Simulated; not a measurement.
# Stretching a chain: linear Ir chain

Runs of a linear Ir chain, by PBE; each point is a run of its own. Spin–orbit coupling is left out.

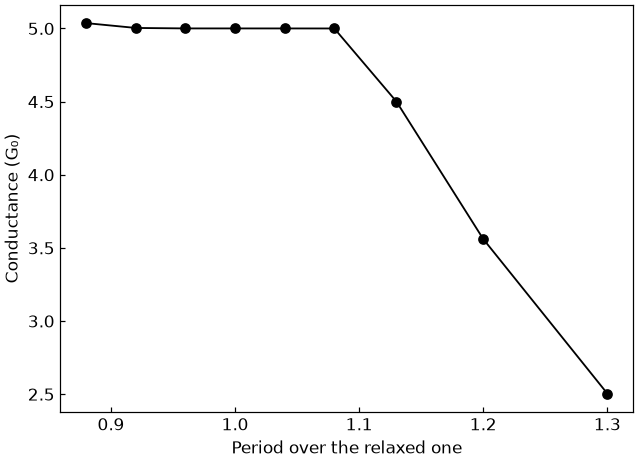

At the relaxed period the conductance is 5.00 G₀; squeezed to 0.88 of it the chain has 5.04 and drawn out to 1.30 it has 2.50. The sizes of the chain's magnetic moments add up to 0.4 μB a cell at 0.88 and 2.4 at 1.3. They change most between 1.13 and 1.2, from 1.5 to 2.3 μB, where the conductance goes from 4.50 to 3.56 G₀; runs started from other moments may change elsewhere. The atoms stay evenly spaced along the axis here, where a real chain might bend, pair up or break. The values count the open channels of a perfect chain, without contacts. Thermal smearing or an odd number of channels over both spins keeps some of them from being whole numbers.

Unless a measurement is named, the values are calculated.

Measured cost of this study's runs, whether or not they are used above (SCF and transmission, PBE, spin-polarised, Ir, 1 atom, cutoff 420 eV), all on 4 threads of Arm Neoverse V2, shared host:

| k-mesh | wall time |
| --- | --- |
| 1×1×40 | 18 s |
| 1×1×39 | 17 s |
| 1×1×37 | 16 s |
| 1×1×36 | 14 s |
| 1×1×34 | 14 s |
| 1×1×33 | 20 s |
| 1×1×32 | 17 s |
| 1×1×30 | 16 s |
| 1×1×27 | 11 s |
